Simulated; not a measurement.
The calculation's input:

```
crystal:
  periodic: [false, false, false]
  atoms:
    - {symbol: Al, position_ang: [-0.046723, -0.946062, 0.253167]}
    - {symbol: C, position_ang: [1.693972, -1.483555, 1.030961]}
    - {symbol: C, position_ang: [-0.504384, -1.688469, -1.524474]}
    - {symbol: C, position_ang: [-1.586334, -0.825265, 1.492374]}
    - {symbol: H, position_ang: [1.456326, 1.019285, 0.226578]}
    - {symbol: N, position_ang: [0.502782, 1.083811, -0.130521]}
    - {symbol: Si, position_ang: [0.560478, 1.433524, -1.877088]}
    - {symbol: Si, position_ang: [-0.420557, 2.220688, 0.884880]}
    - {symbol: H, position_ang: [2.529154, -1.378915, 0.327427]}
    - {symbol: H, position_ang: [1.953060, -0.918519, 1.934865]}
    - {symbol: H, position_ang: [1.679896, -2.538168, 1.327976]}
    - {symbol: H, position_ang: [0.317085, -1.728379, -2.245952]}
    - {symbol: H, position_ang: [-1.355499, -1.202840, -2.012699]}
    - {symbol: H, position_ang: [-0.809842, -2.729268, -1.355198]}
    - {symbol: H, position_ang: [-2.462764, -0.316908, 1.077595]}
    - {symbol: H, position_ang: [-1.904545, -1.856965, 1.691208]}
    - {symbol: H, position_ang: [-1.373253, -0.381317, 2.469313]}
    - {symbol: H, position_ang: [1.494294, 0.485616, -2.518291]}
    - {symbol: H, position_ang: [-0.818926, 1.329508, -2.394955]}
    - {symbol: H, position_ang: [1.055560, 2.822979, -2.067127]}
    - {symbol: H, position_ang: [0.095643, 3.595299, 0.648790]}
    - {symbol: H, position_ang: [-1.832907, 2.147423, 0.458589]}
    - {symbol: H, position_ang: [-0.222519, 1.856597, 2.302581]}
basis:
  gaussian: {orbitals: def2-TZVPP}
hamiltonian: {xc: pbe0, dispersion: d4}
output: {orbitals: {seedname: orbitals}}
```

Launched as:

```sh
dft run in.yaml --threads 4 --pin off --events-out ev --progress --plain --max-ram 63488MiB --backend cuda --devices 0, --max-vram 37GiB
```

The reactant side of a reaction path; geometry: PBE0-D4/def2-TZVP.

All numbers below come from an electronic-structure code, RKS PBE0-D4/def2-TZVPP.

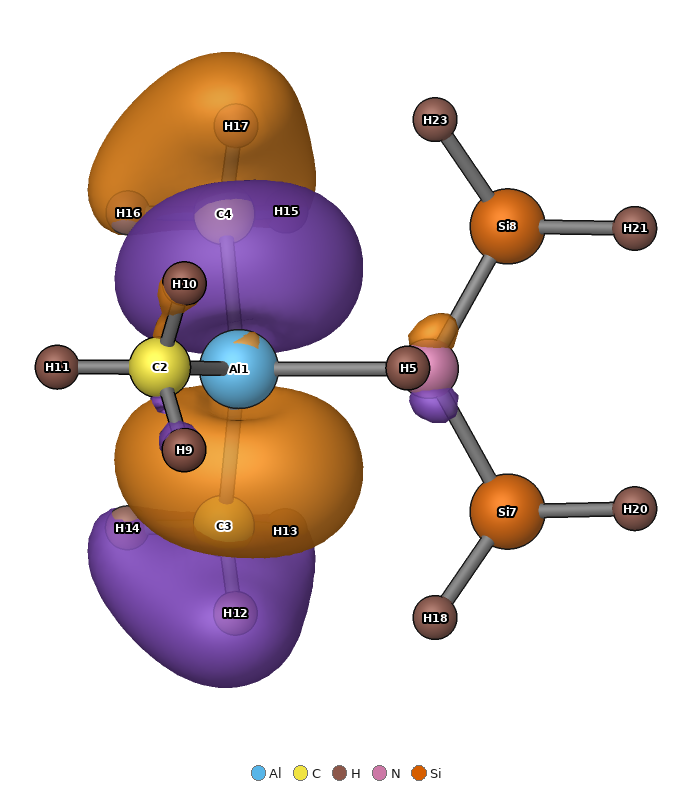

C$_{3}$H$_{16}$AlNSi$_{2}$. The HOMO at ±0.08 Å⁻³ᐟ² (orange and purple are the two phases), seen at a tilt.

> Describe this orbital and give its energy.

It lies mainly on C3 (about 30 %), C4 (about 30 %) and Al1 (about 20 %). Its energy is −6.94 eV.

Time and hardware: the PBE0-D4/def2-TZVPP run behind this (23 atoms in its input) needed 2.3 s (wall time) on one NVIDIA H100 GPU, with 4 threads of AMD EPYC 7R13. The host and GPU were shared, so the time is rough. The program was a development build.
